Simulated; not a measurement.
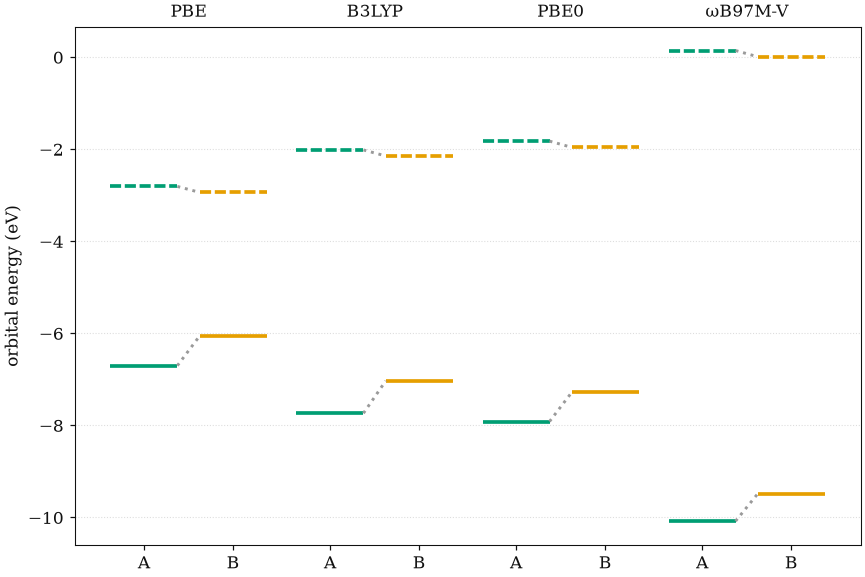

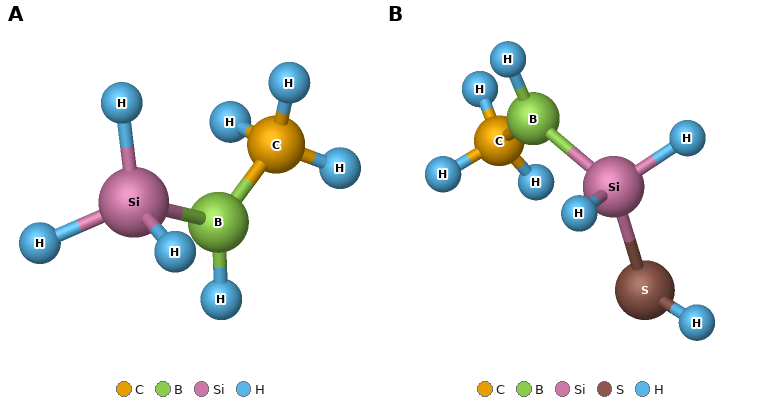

One change: A, CH₇BSi (SMILES CB[SiH3]), becomes B, CH₇BSSi (SMILES CB[SiH2]S). H on Si is replaced by SH. HOMO (solid) and LUMO (dashed) computed in def2-TZVPP at PBE0-D4/def2-TZVP geometries, both minima by their frequencies, gas phase. Empty levels above zero depend strongly on the basis.

> What does the change do to HOMO and LUMO?

PBE: the HOMO rises by 0.65 eV, the LUMO falls by 0.13 eV, and the separation goes from 3.89 to 3.12 eV. B3LYP: the HOMO rises by 0.70 eV, the LUMO falls by 0.13 eV, and the separation goes from 5.72 to 4.89 eV. PBE0: the HOMO rises by 0.64 eV, the LUMO falls by 0.14 eV, and the separation goes from 6.09 to 5.32 eV. ωB97M-V: the HOMO rises by 0.60 eV, the LUMO falls by 0.14 eV, and the separation goes from 10.22 to 9.49 eV.

> Do the functionals agree on the effect?

They agree on the direction for both levels; the HOMO shift lies between 0.60 and 0.70 eV and the LUMO shift between −0.14 and −0.13 eV, while the separations themselves differ by up to 6.4 eV between functionals.

Caveats: one conformer of each flexible molecule.
